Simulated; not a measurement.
# V3NiPb: a trial structure relaxed

Where does V3NiPb go from the start given, cubic perovskite type (Pm-3m, No. 221)?

Computed with an electronic-structure code (DFT PBE, scalar-relativistic, plane waves, PAW, unless a step's input says otherwise).

### Step 1. Starting point

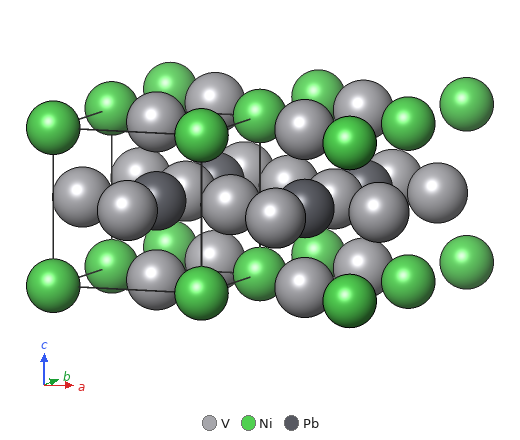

Start, viewed slightly off an axis; vanadium grey, nickel green, lead dark grey. 2×2×1 cells are drawn. Atoms on the faces are drawn again on the opposite ones.

Structure file:

```
V Ni Pb
1.0
     4.21990    0.00000    0.00000
     0.00000    4.21990    0.00000
     0.00000    0.00000    4.21990
V Ni Pb
3 1 1
Direct
  0.00000 0.50000 0.50000
  0.50000 0.00000 0.50000
  0.50000 0.50000 0.00000
  0.00000 0.00000 0.00000
  0.50000 0.50000 0.50000
```

### Step 2. Probe: one point at the start

input.yaml

```yaml
crystal:
  lattice:
    - [4.2198990513, 0.0, 0.0]
    - [0.0, 4.2198990513, 0.0]
    - [0.0, 0.0, 4.2198990513]
  atoms:
    - { symbol: V, position: [0.0, 0.5, 0.5], spin: 2.0 }
    - { symbol: V, position: [0.5, 0.0, 0.5], spin: 2.0 }
    - { symbol: V, position: [0.5, 0.5, 0.0], spin: 2.0 }
    - { symbol: Ni, position: [0.0, 0.0, 0.0], spin: 2.0 }
    - { symbol: Pb, position: [0.5, 0.5, 0.5] }
basis:
  ecutwfc: 420
kpoints:
  mp_grid: { grid: [4, 4, 4] }
hamiltonian:
  xc: pbe
scf:
  occupations: { method: gaussian, width: 0.1 }
  lower_state_search: "off"
output:
  forces: true
  stress: true
  eigenvalues: true
  populations: true
magnetization:
  spin_polarized: true
```

The run is started by

```
$ dft run input.yaml --threads 1 --pin off --max-ram 2560MiB --backend cpu --events-out ev --progress --plain --runs-dir out
```

The program printed, shortened:

```text
[...]
SCF converged after 25 iterations
Magnetization: 0.0000 μB (35.5000 up, 35.5000 down)
Absolute magnetization: 0.0000 μB (∫|ρ↑−ρ↓|, with the PAW one-centre terms)
Spin contamination: 0.0000 ħ² per cell (⟨S²⟩ above its minimum at these occupations)
Per-site moments (μB) at R_I (Å): [(7.471189500159103e-7, 0.8703541793306249), (7.471189507243708e-7, 0.8703541793306249), (7.471189502711836e-7, 0.8703541793306249), (2.9472623231506905e-6, 1.2308666844774747), (9.306224208489003e-8, 0.8703541793306249)]
Free energy (F): -26464.633009 eV
[...]
E sigma→0 (E₀):  -26464.622938 eV
Entropy (-TS):   -0.020140 eV (-4.028 meV/atom)
Fermi energy:    15.829947 eV
[...]
  atom   2  V      0.00000000    -0.00000000    -0.00000000
  atom   3  V      0.00000000    -0.00000000     0.00000000
  atom   4  Ni    -0.00000000     0.00000000     0.00000000
  atom   5  Pb     0.00000000    -0.00000000    -0.00000000
[...]
--- Stress (GPa, compression-positive) ---
       81.403726       0.000000       0.000000
        0.000000      81.403726       0.000000
        0.000000       0.000000      81.403726
  P = ⅓ Tr σ = 81.4037 GPa (814.037 kbar)
--- Band table (eV; the first three rows and the last of 20) ---
[...]
--- Löwdin populations: 5 sites ---
  site symbol       q [e]    m [muB]
     0      V     12.7786     0.0000
     1      V     12.7786     0.0000
     2      V     12.7786     0.0000
     3     Ni     17.6634     0.0000
     4     Pb     14.1838    -0.0000
  spilling = 0.011507 (of n_electrons = 71.000000)
```

Run time: 24 s. Hardware: 1 thread of Arm Neoverse N1, shared host; peak memory 0.39 GiB.

By site:

| atom | Löwdin electrons |
| --- | --- |
| V1 | 12.78 |
| V2 | 12.78 |
| V3 | 12.78 |
| Ni4 | 17.66 |
| Pb5 | 14.18 |

The Löwdin counts miss 0.82 of the 71 electrons, which the atomic orbitals do not span, so they are no charges.

Read-out: pressure 81.4 GPa, largest force 0.00 eV/Å, gap on this mesh none (metal). With stress or forces this large, a rough relaxation on a coarse mesh goes ahead of the careful one.

(Part 1 of 4 ends here.)
